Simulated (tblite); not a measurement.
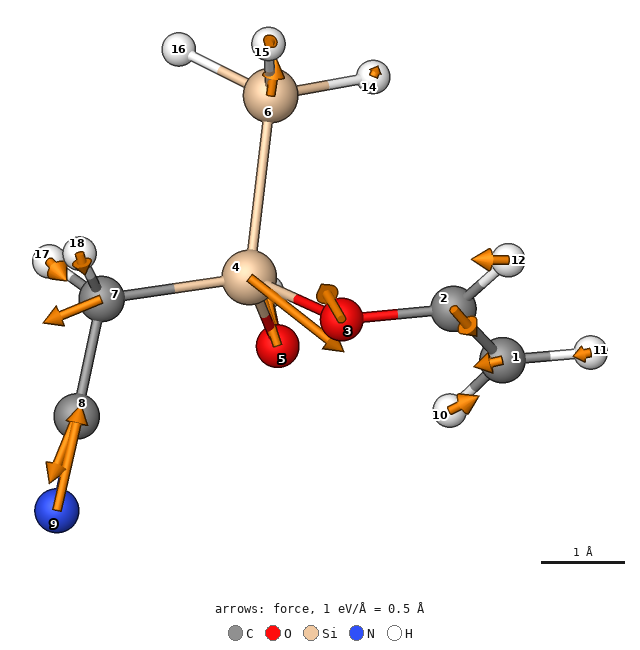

Starting geometry of C4H9NO2Si2 with the computed forces as orange arrows. The picture is a ball-and-stick view, seen face on.

Level of theory: GFN2-xTB geometry optimisation, gas phase in tblite 0.8.0. 

### What follows when this structure is relaxed?

It isn't relaxed: the largest force vector, on a Si atom, is 2.93 eV/Å. The final displacements have little in common with the starting forces (cosine between the two patterns 0.26). The largest move after the best rigid fit is that of an H atom, 1.59 Å. Largest moves by element: H 1.59 Å, N 0.65 Å, C 0.56 Å, O 0.40 Å, Si 0.37 Å. Near-neighbour distances that change, for instance: O–Si 1.732 → 1.641 Å, O–Si 1.703 → 1.627 Å, Si–Si 2.229 → 2.298 Å, C–Si 1.862 → 1.930 Å. Among the angles between lasting bonds that change: Si–O–H 106.5° → 123.5°, O–Si–C 113.1° → 97.9°, C–O–Si 118.1° → 132.7°. Among other motions, groups turn about O–Si by about 145°, C–O by about 50°, C–Si by about 25°. Over 178 geometry steps the energy falls by 1.005 eV. Cost: 1.7 s on 1 thread of Arm Neoverse V1, with other jobs on the host.
